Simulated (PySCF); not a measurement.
```xyz
17
charge 0, multiplicity 1
C    -1.8421   -3.1132    1.0919
C    -1.0079   -2.2484    1.0871
C    -0.0220   -1.2484    1.0821
C    -0.1549   -0.0480    0.5126
O    -1.2526    0.3621   -0.1621
C    -1.4026    1.7482   -0.3729
S     1.2779    1.1004    0.6151
C     1.9687    0.5614   -1.0195
O     2.1607    0.5195    1.6228
H    -2.5709   -3.8673    1.1032
H     0.9135   -1.4617    1.5824
H    -2.3944    1.8718   -0.8048
H    -1.3433    2.3049    0.5666
H    -0.6550    2.1395   -1.0697
H     2.2281   -0.4894   -0.9513
H     1.2315    0.7269   -1.7967
H     2.8582    1.1536   -1.2095
```

Geometry: an end point of a reaction path computed with GFN2-xTB.

What structure does this define?

Formula C6H8O2S. As SMILES it reads `C#C/C=C(\OC)[S@](C)=O`. It has no ring. Among its groups: ether, alkene, alkyne, sulfoxide. Coordination: 2 C linear; 2 C trigonal planar; 1 O bent; 2 C tetrahedral; 1 S trigonal pyramidal.

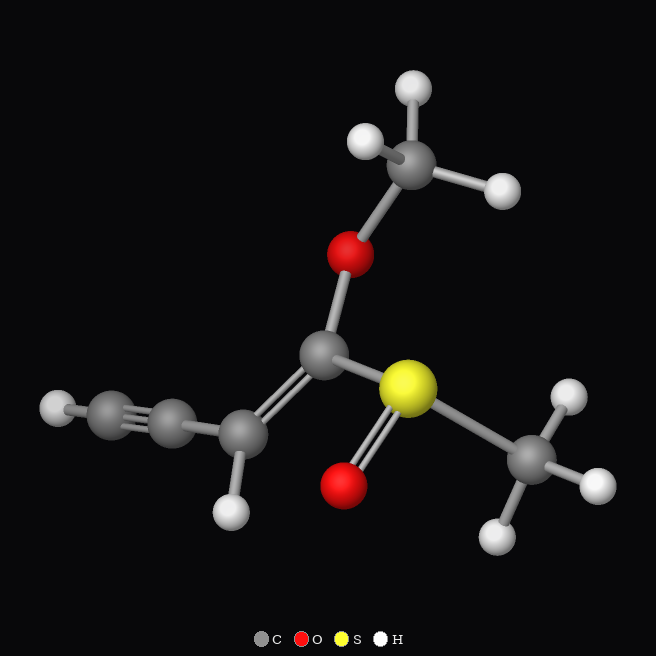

Cost: the PBE0/pcSseg-1 NMR shielding run behind this (17 atoms in its input) took 31 s on one thread of Arm Neoverse V1, with a peak memory of 0.89 GiB. The host was shared with other jobs, which can slow a run.
